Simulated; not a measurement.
# BP (rocksalt type): the cost of one run

Method: DFT, PBE, PAW with the program's default frozen-core files, scalar-relativistic.

## Step 1: Starting point

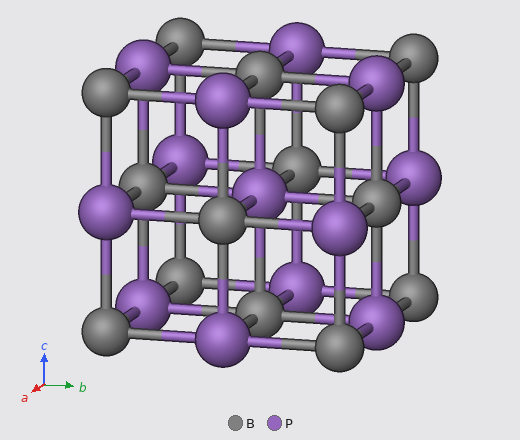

The starting structure, seen slightly off an axis (boron grey, phosphorus purple). Atoms on the faces are drawn again on the opposite ones. The cell drawn here is the conventional one.

Coordinates:

```
B P
1.0
     0.00000    2.15443    2.15443
     2.15443    0.00000    2.15443
     2.15443    2.15443    0.00000
B P
1 1
Direct
  0.00000 0.00000 0.00000
  0.50000 0.50000 0.50000
```

Atoms are numbered in the order of the input: B1, P2.

## Step 2: Cell relaxed at zero pressure, PAW

input.yaml reads:

```yaml
crystal:
  lattice:
    - [0.0, 2.15443469, 2.15443469]
    - [2.15443469, 0.0, 2.15443469]
    - [2.15443469, 2.15443469, 0.0]
  atoms:
    - { symbol: B, position: [0.0, 0.0, 0.0] }
    - { symbol: P, position: [0.5, 0.5, 0.5] }
kpoints:
  mp_grid: { grid: [16, 16, 16] }
scf:
  occupations: { method: fermi_dirac, width: 0.1 }
hamiltonian:
  xc: pbe
  pseudopotentials: { kind: paw }
output:
  forces: true
  stress: true
relax:
  f_tol: 0.005
  max_steps: 40
  cell: {}
```

On the command line:

```
$ dft run input.yaml --threads 1 --pin off --max-ram 3584MiB --backend cpu --events-out ev --progress --plain --runs-dir out
```

What time and memory should one allow on 1 thread of Intel Xeon 6975P-C (Granite Rapids), shared host?

About 2.8 s, with a peak of 0.36 GiB.
